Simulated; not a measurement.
# Zn: a trial structure relaxed, part 2 of 2

Where does Zn go from the start given, dhcp type (P6_3/mmc, No. 194)?

DFT PBEsol, scalar-relativistic, plane waves, PAW. The steps go on from the part before.

## 4. Full relaxation

input.yaml reads:

```yaml
crystal:
  lattice:
    - [2.7282178886, 0.0, 0.0]
    - [-1.3641089443, 2.3627059985, 0.0]
    - [0.0, 0.0, 8.7700328143]
  atoms:
    - { symbol: Zn, position: [0.0, 0.0, 0.0] }
    - { symbol: Zn, position: [0.0, 0.0, 0.5] }
    - { symbol: Zn, position: [0.3333333333, 0.6666666667, 0.75] }
    - { symbol: Zn, position: [0.6666666667, 0.3333333333, 0.25] }
basis:
  ecutwfc: 420
kpoints:
  mp_grid: { grid: [21, 21, 6] }
hamiltonian:
  xc: pbesol
scf:
  occupations: { method: gaussian, width: 0.1 }
output:
  forces: true
  stress: true
  eigenvalues: true
relax:
  adjacent_minimum: "off"
  f_tol: 0.01
  max_steps: 80
  cell: { stress_tol: 0.05 }
```

The log of the run:

```text
Warning: RAYON_NUM_THREADS=1 ignored (pool sized by the plan → 1); use --threads N
Engine: dft, aarch64-unknown-linux-gnu
Pseudopotentials: kind: paw
Pseudopotential: Zn, paw, valence charge 12, recommended cutoff 420 eV (normal), Zn.paw
Functional definition: PBEsol
  exchange = pbesol_x
  correlation = pbesol_c
Crystal: 4 atoms, lattice volume = 56.531 Å³
Basis set: ecut = 420 eV, 1103 PW (Γ), exchange–correlation on 40×40×120 points (8 copies of the dense FFT grid, shifted against one another)
Bands: 29, of which v1, the nominal top of the filled ones, is band 24 counted from 1 (23 counted from 0)
Symmetry: 24 space group operations
Space group: P63/mmc (ITA 194), of the structure as read, at distance tolerance 3.8e-5 Å
k-points: 192 of 2646
Non-local potential: Zn, projectors of the file, l = 0: 2, l = 1: 2, l = 2: 3, l = 3: 1
PAW form: soft (Blöchl's): semilocal exchange-correlation on the pseudo side does not see the compensation charge
PAW frozen core: Zn, regenerated for the run's functional, and the local potential with it (the file was generated under x = pbe(κ = 0.804, μ = 0.2195149727645171), c = pbe(β = 0.06672455060314922))
PAW one-centre angular grid: Zn, 590 points (default); XC on 64 Gauss nodes
Initial density: superposition of atomic densities (neutral atoms: chi_scale 0, normalization atom), corrected by the library's trained network
Initial wavefunctions: pseudopotential atomic-orbital guess
Functional: x = pbesol(κ = 0.804, μ = 0.12345679012345678), c = pbesol(β = 0.046)
SCF iter   1: F=—  HF=-13123.537045 eV  |F-HF|=—  |Δ(HF+E_count)|=         —  Δρ=4.97e-3  dr2=7.72e-3  ethr=1.77e-3  ⟨swp⟩=6.1  Hψ=23151  notcnv=0
preconditioner: auto → none  [metal: Δε(μ)=0.004 eV  Ē_g=11.601 eV  σ=0.100 eV  W_gap=0.02  n_scr=6 (ndim 8)  ℏωp=34.2 eV  f_vac=0.000  D(μ)=1.08/eV (n_scr^D=4)  sad-step TF]
SCF iter   2: F=—  HF=-13123.535764 eV  |F-HF|=—  |Δ(HF+E_count)|=   1.28e-3  Δρ=7.69e-4  dr2=3.33e-4  ethr=1.61e-5  ⟨swp⟩=2.1  Hψ=11461  notcnv=0
SCF iter   3: F=—  HF=-13123.535278 eV  |F-HF|=—  |Δ(HF+E_count)|=   4.86e-4  Δρ=6.36e-4  dr2=1.46e-4  ethr=6.93e-7  ⟨swp⟩=2.0  Hψ=10004  notcnv=0
SCF iter   4: F=—  HF=-13123.535272 eV  |F-HF|=—  |Δ(HF+E_count)|=   6.36e-6  Δρ=3.94e-4  dr2=9.73e-5  ethr=3.05e-7  ⟨swp⟩=2.0  Hψ=9947  notcnv=0
SCF iter   5: F=—  HF=-13123.535250 eV  |F-HF|=—  |Δ(HF+E_count)|=   2.13e-5  Δρ=8.83e-5  dr2=1.95e-6  ethr=2.03e-7  ⟨swp⟩=2.0  Hψ=9837  notcnv=0
SCF iter   6: F=—  HF=-13123.535252 eV  |F-HF|=—  |Δ(HF+E_count)|=   1.54e-6  Δρ=4.00e-5  dr2=3.59e-7  ethr=4.06e-9  ⟨swp⟩=2.1  Hψ=9339  notcnv=0
SCF iter   7: F=-13123.535252 eV  HF=-13123.535252 eV  |F-HF|=9.13e-10  |Δ(HF+E_count)|=   6.75e-7  Δρ=2.52e-6  dr2=1.48e-9  ethr=2.08e-10  ⟨swp⟩=8.0  Hψ=30437  notcnv=0
SCF 1 converged in 7 iterations: F = -13123.535252 eV  dr2 = 1.48e-9
relax step   1: F+E_penalty+E_count = -13123.53525242 eV  Δ(F+E_penalty+E_count) = +0.000e0 eV  max|allowed force component| = 3.007e-16 eV/Å  Δτ_max = 0.0000 Å  P = -0.626 GPa  Ω = 56.531 Å³  (7 SCF iters, dr2 threshold 1.00e-7 eV, accepted)
Crystal: 4 atoms, lattice volume = 56.233 Å³
Basis set: ecut = 420 eV, 1091 PW (Γ), exchange–correlation on 40×40×120 points (8 copies of the dense FFT grid, shifted against one another)
Initial density: handed on by an earlier stage of this run
Initial wavefunctions: those handed on with the density
iter 1 solved again at ethr=4.39e-7 eV; its pass at ethr=3.10e-3 eV (dr2=2.11e-4 eV) is discarded
SCF iter   1: F=—  HF=-13123.538907 eV  |F-HF|=—  |Δ(HF+E_count)|=         —  Δρ=7.48e-4  dr2=2.21e-4  ethr=4.39e-7  ⟨swp⟩=3.2  Hψ=30076  notcnv=0
preconditioner: auto → none  [metal: Δε(μ)=0.021 eV  Ē_g=11.676 eV  σ=0.100 eV  W_gap=0.12  n_scr=6 (ndim 8)  ℏωp=34.3 eV  f_vac=0.000  D(μ)=1.03/eV (n_scr^D=4)]
SCF iter   2: F=—  HF=-13123.538880 eV  |F-HF|=—  |Δ(HF+E_count)|=   2.68e-5  Δρ=3.18e-4  dr2=2.83e-5  ethr=4.39e-7  ⟨swp⟩=2.0  Hψ=9702  notcnv=0
SCF iter   3: F=—  HF=-13123.538861 eV  |F-HF|=—  |Δ(HF+E_count)|=   1.89e-5  Δρ=1.44e-4  dr2=8.86e-6  ethr=5.90e-8  ⟨swp⟩=2.0  Hψ=10115  notcnv=0
SCF iter   4: F=—  HF=-13123.538859 eV  |F-HF|=—  |Δ(HF+E_count)|=   1.93e-6  Δρ=3.43e-5  dr2=4.73e-7  ethr=1.85e-8  ⟨swp⟩=2.4  Hψ=9766  notcnv=0
SCF iter   5: F=-13123.538859 eV  HF=-13123.538859 eV  |F-HF|=2.82e-7  |Δ(HF+E_count)|=   1.91e-8  Δρ=2.16e-5  dr2=2.10e-7  ethr=8.33e-10  ⟨swp⟩=5.9  Hψ=27647  notcnv=0
SCF 2 converged in 5 iterations: F = -13123.538859 eV  dr2 = 2.10e-7
relax step   2: F+E_penalty+E_count = -13123.53885875 eV  Δ(F+E_penalty+E_count) = -3.606e-3 eV  max|allowed force component| = 6.014e-17 eV/Å  Δτ_max = 0.0000 Å  P = -0.176 GPa  Ω = 56.233 Å³  energy of the carried Pulay correction = +1.981e-4 eV  (5 SCF iters, dr2 threshold 4.00e-7 eV, accepted)
Crystal: 4 atoms, lattice volume = 55.483 Å³
Basis set: ecut = 420 eV, 1093 PW (Γ), exchange–correlation on 40×40×120 points (8 copies of the dense FFT grid, shifted against one another)
iter 1 solved again at ethr=8.38e-6 eV; its pass at ethr=3.10e-3 eV (dr2=4.02e-3 eV) is discarded
SCF iter   1: F=—  HF=-13123.548779 eV  |F-HF|=—  |Δ(HF+E_count)|=         —  Δρ=3.11e-3  dr2=4.20e-3  ethr=8.38e-6  ⟨swp⟩=2.0  Hψ=33584  notcnv=0
preconditioner: auto → none  [metal: Δε(μ)=0.019 eV  Ē_g=11.770 eV  σ=0.100 eV  W_gap=0.11  n_scr=6 (ndim 8)  ℏωp=34.5 eV  f_vac=0.000  D(μ)=1.24/eV (n_scr^D=4)]
SCF iter   2: F=—  HF=-13123.547998 eV  |F-HF|=—  |Δ(HF+E_count)|=   7.81e-4  Δρ=1.34e-3  dr2=6.93e-4  ethr=8.38e-6  ⟨swp⟩=2.0  Hψ=9503  notcnv=0
SCF iter   3: F=—  HF=-13123.547830 eV  |F-HF|=—  |Δ(HF+E_count)|=   1.68e-4  Δρ=9.13e-4  dr2=2.99e-4  ethr=1.44e-6  ⟨swp⟩=2.0  Hψ=10120  notcnv=0
SCF iter   4: F=—  HF=-13123.547790 eV  |F-HF|=—  |Δ(HF+E_count)|=   4.04e-5  Δρ=1.34e-4  dr2=6.75e-6  ethr=6.22e-7  ⟨swp⟩=2.0  Hψ=9863  notcnv=0
SCF iter   5: F=—  HF=-13123.547788 eV  |F-HF|=—  |Δ(HF+E_count)|=   1.77e-6  Δρ=6.78e-5  dr2=1.24e-6  ethr=1.41e-8  ⟨swp⟩=2.0  Hψ=10116  notcnv=0
SCF iter   6: F=-13123.547788 eV  HF=-13123.547788 eV  |F-HF|=3.87e-8  |Δ(HF+E_count)|=   7.60e-8  Δρ=1.95e-5  dr2=1.14e-7  ethr=8.33e-10  ⟨swp⟩=6.9  Hψ=28634  notcnv=0
SCF 3 converged in 6 iterations: F = -13123.547788 eV  dr2 = 1.14e-7
relax step   3: F+E_penalty+E_count = -13123.54778764 eV  Δ(F+E_penalty+E_count) = -8.929e-3 eV  max|allowed force component| = 2.961e-16 eV/Å  Δτ_max = 0.0000 Å  P = +1.088 GPa  Ω = 55.483 Å³  energy of the carried Pulay correction = +7.471e-4 eV  (6 SCF iters, dr2 threshold 4.00e-7 eV, accepted)
[... from here on, the SCF cycles and remarks between the steps are left out ...]
relax step   4: F+E_penalty+E_count = -13123.55675401 eV  Δ(F+E_penalty+E_count) = -8.966e-3 eV  max|allowed force component| = 4.210e-16 eV/Å  Δτ_max = 0.0000 Å  P = +0.495 GPa  Ω = 55.971 Å³  energy of the carried Pulay correction = +5.003e-4 eV  (6 SCF iters, dr2 threshold 4.00e-7 eV, accepted)
relax step   5: F+E_penalty+E_count = -13123.58264833 eV  Δ(F+E_penalty+E_count) = -2.589e-2 eV  max|allowed force component| = 1.249e-16 eV/Å  Δτ_max = 0.0000 Å  P = +1.450 GPa  Ω = 56.027 Å³  energy of the carried Pulay correction = +5.918e-4 eV  (6 SCF iters, dr2 threshold 4.00e-7 eV, accepted)
relax step   6: F+E_penalty+E_count = -13123.58393901 eV  Δ(F+E_penalty+E_count) = -1.291e-3 eV  max|allowed force component| = 3.331e-16 eV/Å  Δτ_max = 0.0000 Å  P = -0.756 GPa  Ω = 57.490 Å³  energy of the carried Pulay correction = -2.849e-4 eV  (6 SCF iters, dr2 threshold 4.00e-7 eV, accepted)
relax step   7: F+E_penalty+E_count = -13123.58578313 eV  Δ(F+E_penalty+E_count) = -1.844e-3 eV  max|allowed force component| = 6.014e-16 eV/Å  Δτ_max = 0.0000 Å  P = -0.098 GPa  Ω = 56.920 Å³  energy of the carried Pulay correction = +3.917e-5 eV  (5 SCF iters, dr2 threshold 4.00e-7 eV, accepted)
relax step   8: F+E_penalty+E_count = -13123.58599183 eV  Δ(F+E_penalty+E_count) = -2.087e-4 eV  max|allowed force component| = 1.342e-16 eV/Å  Δτ_max = 0.0000 Å  P = -0.030 GPa  Ω = 56.929 Å³  energy of the carried Pulay correction = +4.164e-5 eV  (4 SCF iters, dr2 threshold 1.32e-7 eV, accepted)
relax step   9: F+E_penalty+E_count = -13123.59057505 eV  Δ(F+E_penalty+E_count) = -4.583e-3 eV  max|allowed force component| = 1.897e-16 eV/Å  Δτ_max = 0.0000 Å  P = +0.124 GPa  Ω = 56.929 Å³  stress off target by 4.62e-1 GPa  SCF on the basis re-selected at this cell (its energy is not comparable with the rows above)  (7 SCF iters)
relax step  10: F+E_penalty+E_count = -13123.59091954 eV  Δ(F+E_penalty+E_count) = -3.445e-4 eV  max|allowed force component| = 1.550e-16 eV/Å  Δτ_max = 0.0000 Å  P = +0.035 GPa  Ω = 57.078 Å³  energy of the carried Pulay correction = -1.306e-4 eV  (4 SCF iters, dr2 threshold 4.00e-7 eV, accepted)
relax step  11: F+E_penalty+E_count = -13123.59089875 eV  Δ(F+E_penalty+E_count) = +2.079e-5 eV  max|allowed force component| = 1.804e-16 eV/Å  Δτ_max = 0.0000 Å  P = -0.007 GPa  Ω = 57.124 Å³  energy of the carried Pulay correction = -1.674e-4 eV  (5 SCF iters, dr2 threshold 2.02e-8 eV, accepted)
iter 1 solved again at ethr=8.46e-9 eV; its pass at ethr=3.10e-3 eV (dr2=4.06e-6 eV) is discarded
SCF iter   1: F=—  HF=-13123.591072 eV  |F-HF|=—  |Δ(HF+E_count)|=         —  Δρ=8.27e-6  dr2=1.04e-8  ethr=8.46e-9  ⟨swp⟩=3.8  Hψ=41598  notcnv=0
preconditioner: auto → none  [metal: Δε(μ)=0.009 eV  Ē_g=11.684 eV  σ=0.100 eV  W_gap=0.05  n_scr=8 (ndim 8)  ℏωp=34.0 eV  f_vac=0.000  D(μ)=0.61/eV (n_scr^D=4)]
SCF iter   2: F=—  HF=-13123.591066 eV  |F-HF|=—  |Δ(HF+E_count)|=   5.96e-6  Δρ=7.65e-6  dr2=1.67e-8  ethr=2.16e-11  ⟨swp⟩=2.3  Hψ=10676  notcnv=0
SCF iter   3: F=—  HF=-13123.591066 eV  |F-HF|=—  |Δ(HF+E_count)|=  8.40e-10  Δρ=3.33e-6  dr2=4.51e-9  ethr=2.16e-11  ⟨swp⟩=2.0  Hψ=10165  notcnv=0
SCF iter   4: F=—  HF=-13123.591066 eV  |F-HF|=—  |Δ(HF+E_count)|=   1.22e-9  Δρ=8.22e-7  dr2=2.96e-10  ethr=9.40e-12  ⟨swp⟩=2.0  Hψ=10085  notcnv=0
SCF iter   5: F=-13123.591066 eV  HF=-13123.591066 eV  |F-HF|=3.82e-11  |Δ(HF+E_count)|=  7.09e-11  Δρ=3.47e-7  dr2=1.25e-11  ethr=1.00e-12  ⟨swp⟩=3.8  Hψ=26583  notcnv=0
SCF 12 converged in 5 iterations: F = -13123.591066 eV  dr2 = 1.25e-11
relax step  12: F+E_penalty+E_count = -13123.59106617 eV  Δ(F+E_penalty+E_count) = -1.674e-4 eV  max|allowed force component| = 2.498e-16 eV/Å  Δτ_max = 0.0000 Å  P = -0.007 GPa  Ω = 57.124 Å³  stress off target by 9.61e-3 GPa  SCF on the basis re-selected at this cell (its energy is not comparable with the rows above)  (5 SCF iters)
basis re-selected at this cell: Δ(F+E_penalty+E_count) = -1.674e-4 eV, ΔP = -0.001 GPa vs the last step (what re-selecting the basis moved, of the pressure what is left beyond the Pulay correction that the steps carried, after the strain that the cell walked since its last selection, with what the two solves' SCF thresholds leave and, on support functions, any second-order correction that the steps lacked; it is no measure of the basis error at this ecutwfc). This SCF's stress stands 9.61e-3 GPa from its target on what of the cell is left free (relax.cell.stress_tol is 5.00e-2 GPa) and its largest allowed force component is 2.50e-16 eV/Å (relax.f_tol is 1.00e-2 eV/Å): within both
SCF converged after 5 iterations
Free energy (F): -13123.591066 eV
Harris-Foulkes:  -13123.591066 eV  (|F-HF|=3.82e-11)
Internal energy: -13123.588020 eV  (E = F + TS)
E sigma→0 (E₀):  -13123.589543 eV
Entropy (-TS):   -0.003046 eV (-0.761 meV/atom)
Fermi energy:    11.891646 eV
--- Per-component energies (eV) ---
  E_band       = 225.632126
  E_kinetic    = 527.227985
  E_local      = -5995.517306  (includes V_loc(G=0)·N_el)
  E_nonlocal   = 2444.848383
  E_hartree    = 2511.999049
  E_xc         = -547.200758
  E_vxc        = -215.708859  (∫ρ·V_xc dr)
  E_paw        = -7148.563685  (= ΣΔE_a)
  E_vpaw       = -1559.214739  (= ΣTr[D̂ρ^β])
  E_aug_tail   = -0.001455  (compensation charges beyond the density's cutoff)
  E_ewald      = -4919.569654
  E_core_change = 3.189420  (= ΣΔE_core)
  E_smearing   = -0.003046  (= −TS)
  E_closure    = 0.000000  (closes the sum)
  Σ components = -13123.591066   (vs F -13123.591066, Δ=0.00e0)
--- Forces (eV/Å), atoms counted from 1 ---
  atom   1  Zn     0.00000000    -0.00000000     0.00000000
  atom   2  Zn    -0.00000000     0.00000000     0.00000000
  atom   3  Zn     0.00000000     0.00000000     0.00000000
  atom   4  Zn    -0.00000000    -0.00000000    -0.00000000
  max |Σ_I F_I| component: 3.70e-17 eV/Å
--- Stress (GPa, compression-positive) ---
       -0.009605       0.000000       0.000000
        0.000000      -0.009605      -0.000000
        0.000000      -0.000000      -0.003163
  P = ⅓ Tr σ = -0.0075 GPa (-0.075 kbar)
--- Band table (eV; the first three rows and the last of 192) ---
  k-point 0: bands = ["0.9072", "2.2233", "2.2289", "2.9199", "3.7452", "4.0065", "4.0195", "4.0233", "4.0233", "4.0302", "4.0302", "4.0666", "4.0666", "4.0731", "4.0731", "4.4980", "4.4980", "4.6034", "4.6034", "4.6043", "4.6043", "4.7114", "4.7114", "7.7779", "8.6530", "16.2510", "16.2520", "25.2814", "29.0743"]
  k-point 1: bands = ["0.9499", "1.8869", "2.5188", "2.9126", "3.7460", "3.8637", "4.0242", "4.0242", "4.0304", "4.0304", "4.0663", "4.0663", "4.0721", "4.0721", "4.3002", "4.5018", "4.5018", "4.5769", "4.5769", "4.6309", "4.6309", "4.7076", "4.7076", "7.0979", "9.4288", "14.7233", "17.8468", "24.4615", "29.9355"]
  k-point 2: bands = ["1.0768", "1.5600", "2.7186", "2.8871", "3.7500", "3.7932", "4.0265", "4.0265", "4.0303", "4.0303", "4.0660", "4.0660", "4.0696", "4.0696", "4.5128", "4.5128", "4.5518", "4.5518", "4.6566", "4.6566", "4.6965", "4.6965", "4.7718", "6.2123", "10.6049", "13.2685", "19.5004", "22.8952", "30.6122"]
  k-point 191: bands = ["3.6801", "3.6801", "3.7896", "3.7896", "3.8482", "3.8482", "3.8745", "3.8745", "4.0170", "4.0170", "4.0385", "4.0385", "4.2380", "4.2380", "4.3466", "4.3466", "4.6292", "4.6292", "4.6559", "4.6559", "12.2942", "12.2942", "12.3298", "12.3298", "12.5380", "12.5380", "15.0056", "15.0056", "15.6769"]
--- Relaxed structure (10 steps of the walk, 10 accepted, 2 SCFs on fresh bases) ---
  F+E_penalty+E_count = -13123.59106617 eV   max|allowed force component| = 2.498e-16 eV/Å   (the final SCF, on the basis selected at the relaxed cell)
  cell:  # Å, volume = 57.1242 Å³
    - [2.593320736807565, 3.496810673985745e-32, -3.478210098416761e-18]
    - [-1.2966603684037825, 2.2458816382363294, 1.739105049208387e-18]
    - [-1.1180931268784344e-17, 2.4645241574489755e-32, 9.807921686021261]
  atoms:
    - { symbol: Zn, position: [-2.812337084472376e-33, -5.3187713134322155e-33, -5.121015723285541e-35] }
    - { symbol: Zn, position: [-4.237045877651919e-33, -7.139244764262144e-33, 0.5] }
    - { symbol: Zn, position: [0.33333333333333326, 0.6666666666666667, 0.75] }
    - { symbol: Zn, position: [0.6666666666666669, 0.3333333333333333, 0.25] }
```

Run time: 3.7 min. Hardware: 1 thread of an Arm CPU, shared host; peak memory 0.51 GiB.

Step by step:

```
step  E - E(step 1) (eV/cell)  largest force component (eV/Å)  pressure (GPa)  volume (Å³)
   1                   0.0000                          0.0000           -0.63        56.53
   2                  -0.0036                          0.0000           -0.18        56.23
   3                  -0.0125                          0.0000            1.09        55.48
   4                  -0.0215                          0.0000            0.49        55.97
   5                  -0.0474                          0.0000            1.45        56.03
   6                  -0.0487                          0.0000           -0.76        57.49
   7                  -0.0505                          0.0000           -0.10        56.92
   8                  -0.0507                          0.0000           -0.03        56.93
   9                  -0.0553                          0.0000            0.12        56.93
  10                  -0.0557                          0.0000            0.03        57.08
  11                  -0.0556                          0.0000           -0.01        57.12
  12                  -0.0558                          0.0000           -0.01        57.12
```

Step 1 is the start. Steps 9, 12 each repeat the geometry before them on a plane-wave basis chosen anew, so the energy can jump there without any move.

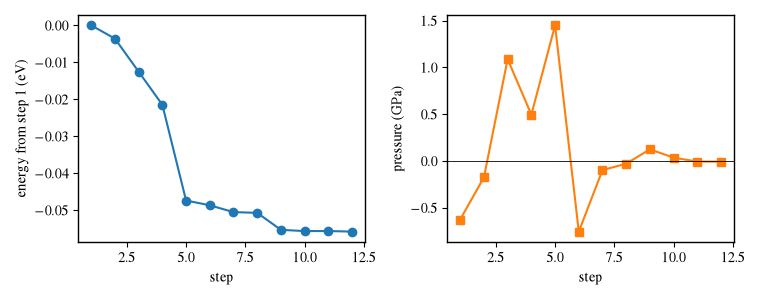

Energy and pressure along the relaxation.

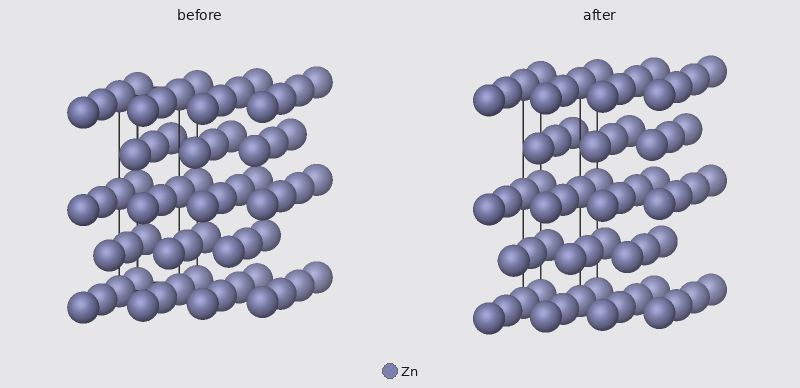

Before and after, at one scale.

|  | before | after | change |
| --- | --- | --- | --- |
| a (Å) | 2.728 | 2.593 | -4.9 % |
| b (Å) | 2.728 | 2.593 | -4.9 % |
| c (Å) | 8.770 | 9.808 | +11.8 % |
| volume (Å³/atom) | 14.13 | 14.28 | +1.0 % |
| shortest distance (Å) | 2.700 | 2.593 | -3.9 % |
| space group (0.01 Å) | P6_3/mmc | P6_3/mmc | same |

Forces and stress were held to the start's 24 operations: a distortion of lower symmetry was not tested.

## 5. Results

The summary covers parts 1 to 2. Changes of volume or cell count from the first structure of part 1.

| quantity | value |
| --- | --- |
| cell | a = 2.593 Å, b = 2.593 Å, c = 9.808 Å, α = 90.00°, β = 90.00°, γ = 120.00° |
| space group | P6_3/mmc (No. 194) |
| volume | 14.28 Å³/atom |
| gap on the mesh | none (metal) |

In words: The space group stayed P6_3/mmc, and from the first guess the volume went from 16.23 to 14.28 Å³/atom.
